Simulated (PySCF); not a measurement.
## Atomic calculation for Co⁺

System: Co⁺, configuration 1s2 2s2 2p6 3s2 3p6 3d7 4s1, multiplicity 5.
Method: unrestricted r2SCAN, x2c-TZVPPall, spin-free X2C-1e, Gaussian nucleus (PySCF).

## The input
```python
from pyscf import gto, scf, dft, mp, cc
import basis_set_exchange as bse
mol = gto.M(atom="Co 0 0 0", charge=1, spin=4, symmetry="D2h",
            basis=gto.basis.parse(bse.get_basis("x2c-TZVPPall", elements=["Co"], fmt="nwchem", header=False)),
            nucmod="G")
mf = dft.UKS(mol, xc="R2SCAN").sfx2c1e()
mf.irrep_nelec = {'Ag': (6, 4), 'B1g': (1, 1), 'B2g': (1, 0), 'B3g': (1, 0), 'B1u': (2, 2), 'B2u': (2, 2), 'B3u': (2, 2)}
mf.kernel()
```

The script is an equivalent of what the driver set up; the driver started from orbitals of its own, so the log can be shorter than this script's would be, and it computed the properties (radii, ⟨L²⟩, response) afterwards. It held the occupations shell by shell, which the script's counts by irreducible representation don't always enforce.

Hardware: 1 CPU thread, shared host.

Launched within a batch (the task file carries these settings):
```bash
OMP_NUM_THREADS=1 python <driver script> TASK.json OUT
```

## Log (extracts)
```
damping factor = 0
level_shift factor = 0
DIIS = <class 'pyscf.scf.diis.CDIIS'>
diis_start_cycle = 1
diis_space = 10
diis_damp = 0
SCF conv_tol = 1e-09
SCF conv_tol_grad = None
number electrons alpha = 15  beta = 11
XC functionals = R2SCAN
    J. W. Furness, A. D. Kaplan, J. Ning, J. P. Perdew, and J. Sun.,  J. Phys. Chem. Lett. 11, 8208-8215 (2020)
    J. W. Furness, A. D. Kaplan, J. Ning, J. P. Perdew, and J. Sun.,  J. Phys. Chem. Lett. 11, 9248-9248 (2020)
    J. W. Furness, A. D. Kaplan, J. Ning, J. P. Perdew, and J. Sun.,  J. Phys. Chem. Lett. 11, 8208-8215 (2020)
    J. W. Furness, A. D. Kaplan, J. Ning, J. P. Perdew, and J. Sun.,  J. Phys. Chem. Lett. 11, 9248-9248 (2020)
cycle= 1 E= -1392.90305162134  delta_E= -0.011  |g|= 0.113  |ddm|= 0.219
cycle= 2 E= -1392.8991938044  delta_E= 0.00386  |g|= 0.192  |ddm|= 0.133
cycle= 3 E= -1392.90557018354  delta_E= -0.00638  |g|= 0.00443  |ddm|= 0.0579
cycle= 4 E= -1392.90557769691  delta_E= -7.51e-06  |g|= 0.00143  |ddm|= 0.0104
cycle= 5 E= -1392.90557828263  delta_E= -5.86e-07  |g|= 5.68e-05  |ddm|= 0.00339
cycle= 6 E= -1392.90557828521  delta_E= -2.58e-09  |g|= 3.55e-06  |ddm|= 0.000329
cycle= 7 E= -1392.90557828522  delta_E= -3.18e-12  |g|= 1.66e-07  |ddm|= 6.91e-06
converged SCF energy = -1392.90557828522  <S^2> = 6.0008165  2S+1 = 5.0003266
```

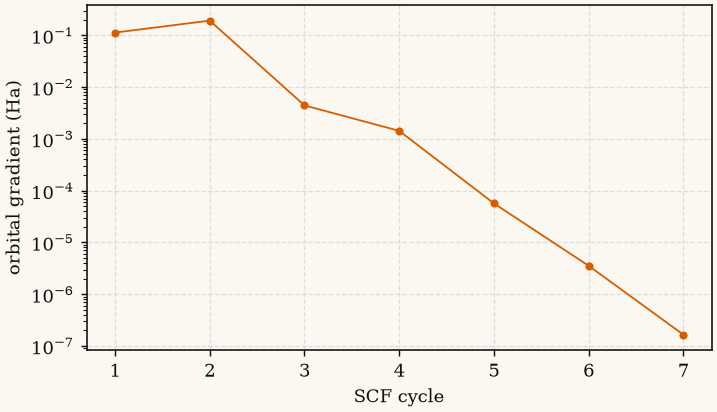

Figure 1. Convergence: orbital gradient against the SCF cycle. The residual falls almost steadily, with no more than small rises or pauses. It goes from 0.11 to 1.7×10⁻⁷ in 7 steps.

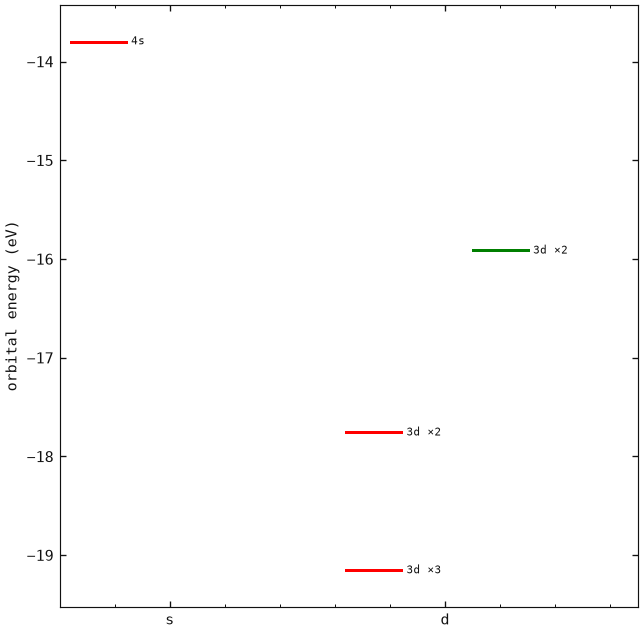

Figure 2. Orbital energies of the mean field, from the top down to −19.2 eV, by angular momentum, α spin at the left of each column and β at the right; ×n counts the orbitals under one label. The highest filled orbital is 4s α at −13.8 eV, the lowest empty one d β at −13.0 eV.

## Summary

- outcome: converged
- total energy: −1392.9056 hartree
- ⟨S²⟩: 6.001
- ⟨L²⟩: 12.02
- SCF iterations: 7
- CPU time: 1.6 s (integrals apart)

## Notes

This is not the ground configuration of the species.
